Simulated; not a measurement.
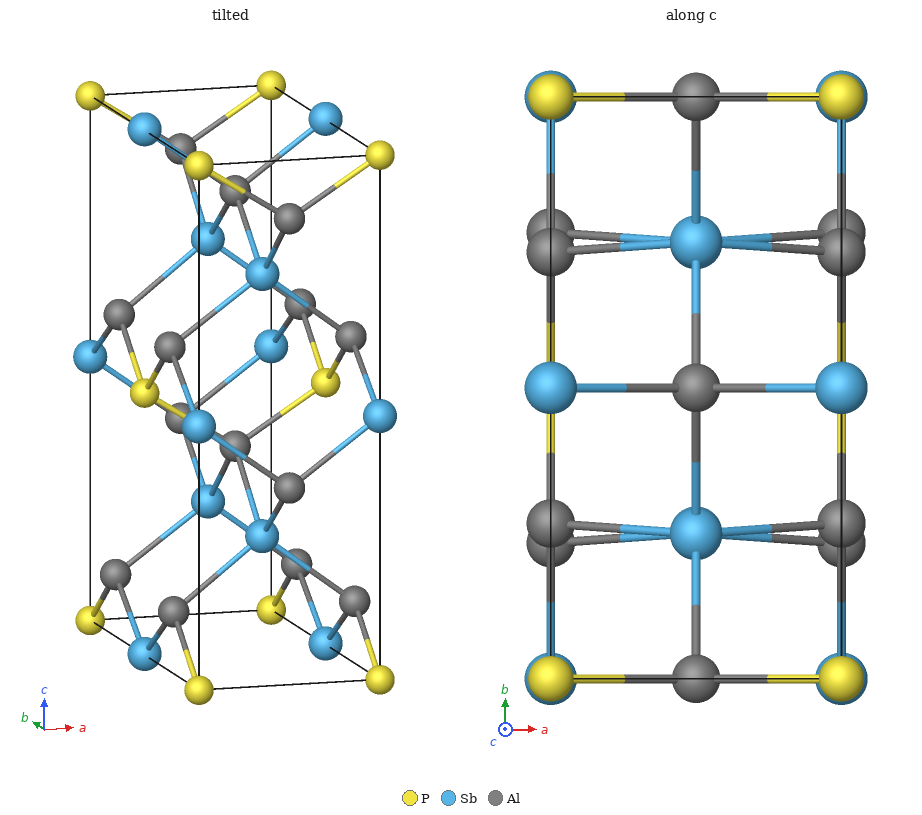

Shown here is a ball-and-stick view of the crystal, taken slightly off an axis and along the c axis. The wireframe shows the conventional unit cell.

Al$_{4}$Sb$_{3}$P, space group Amm2 (No. 38), a = 4.24 Å, b = 8.49 Å, c = 12.00 Å, α = 90.00°, β = 90.00°, γ = 90.00°.

Calculation details: DFT, PBE with spin-orbit coupling, plane waves, PAW; 420 eV cutoff, k-points about 0.25 Å⁻¹ apart, Fermi-Dirac smearing of 0.02 eV, no moments seeded, so the run stays non-magnetic, spinor wavefunctions.

### How large a gap does the method give, if there is one?

A semiconductor at this level, with a gap of 0.23 eV, direct.

### What is the pressure at this volume?

The computed pressure is 1.2 GPa (compressed: it would expand).

Source of the structure: a structure type filled with these elements by a generator (whether the compound takes this form wasn't checked). Earlier steps of the study, as a rule a relaxation of our own, may have changed the cell and positions, so they can lie some per cent off the listed ones. It went into a calculation with the program.

The run behind this (8 atoms in its input) took 53 s (wall time) on 4 threads of Arm Neoverse V2, with a peak memory of 2 GiB. Command: `dft run input.yaml --threads 4 --pin off --max-ram 6451MiB --backend cpu --events-out ev --progress --plain --runs-dir out`. The host was shared, so the time is rough. The program was a development build.
